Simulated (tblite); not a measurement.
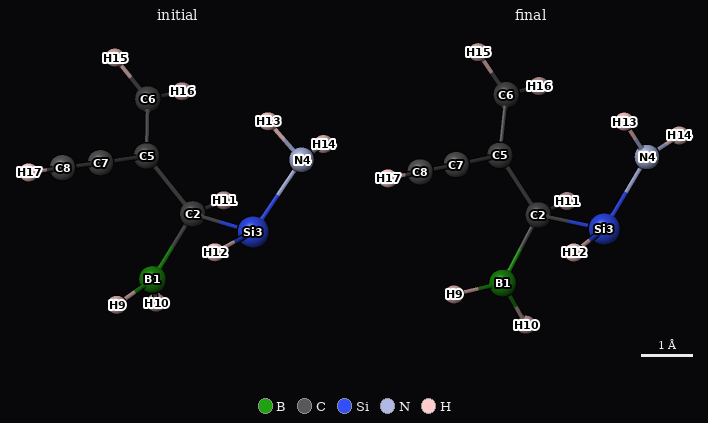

The structure of C$_{5}$H$_{9}$BNSi (multiplicity 2) before (left) and after (right) a relaxation, at one scale.

Style: ball-and-stick. Shown at a tilt.

These are results of GFN2-xTB geometry optimisation, gas phase (tblite), not measurements. 

What changed between the two?

Answer. After 76 geometry steps the energy has fallen by 9.62 kcal/mol. H10 moves most after the best rigid fit: 0.71 Å. By element the largest moves are H 0.71 Å, C 0.25 Å, N 0.21 Å, Si 0.18 Å, B 0.13 Å. Among the contacts that change: C2–Si3 1.890 → 1.963 Å, N4–H13 1.061 → 1.011 Å, Si3–N4 1.772 → 1.722 Å, B1–C2 1.579 → 1.541 Å. Bond angles that change, for instance: Si3–N4–H14 107.5° → 121.2°, Si3–N4–H13 107.6° → 120.0°, B1–C2–C5 112.2° → 119.3°. Among other motions, groups turn about B1–C2 by about 35°.

The GFN2-xTB geometry optimisation behind this (17 atoms in its input) took 0.59 s (wall time) on one thread of Arm Neoverse V1, with a peak memory of 0.18 GiB. The host was shared with other jobs.
